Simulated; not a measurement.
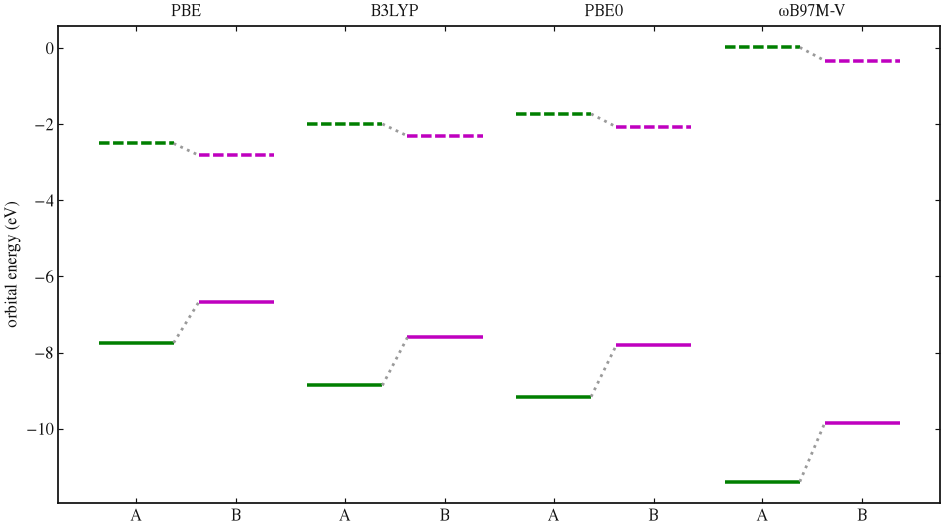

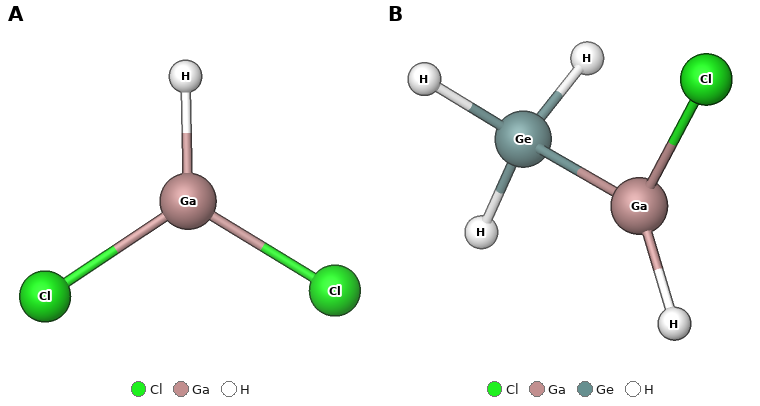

One change: A, GaHCl₂ (SMILES [Cl][GaH][Cl]), becomes B, GaGeH₄Cl (SMILES [Cl][GaH][GeH3]). Cl on Ga is replaced by GeH₃. HOMO (solid) and LUMO (dashed) computed in def2-TZVPP at PBE0-D4/def2-TZVP geometries, both minima by their frequencies, gas phase. Empty levels above zero depend strongly on the basis.

What does the change do to HOMO and LUMO?

PBE: the HOMO rises by 1.07 eV, the LUMO falls by 0.31 eV, and the separation goes from 5.24 to 3.86 eV. B3LYP: the HOMO rises by 1.26 eV, the LUMO falls by 0.31 eV, and the separation goes from 6.87 to 5.29 eV. PBE0: the HOMO rises by 1.35 eV, the LUMO falls by 0.34 eV, and the separation goes from 7.43 to 5.75 eV. ωB97M-V: the HOMO rises by 1.55 eV, the LUMO falls by 0.35 eV, and the separation goes from 11.41 to 9.51 eV.

Do the functionals agree on the effect?

They agree on the direction for both levels; the HOMO shift lies between 1.07 and 1.55 eV and the LUMO shift between −0.35 and −0.31 eV, while the separations themselves differ by up to 6.2 eV between functionals.
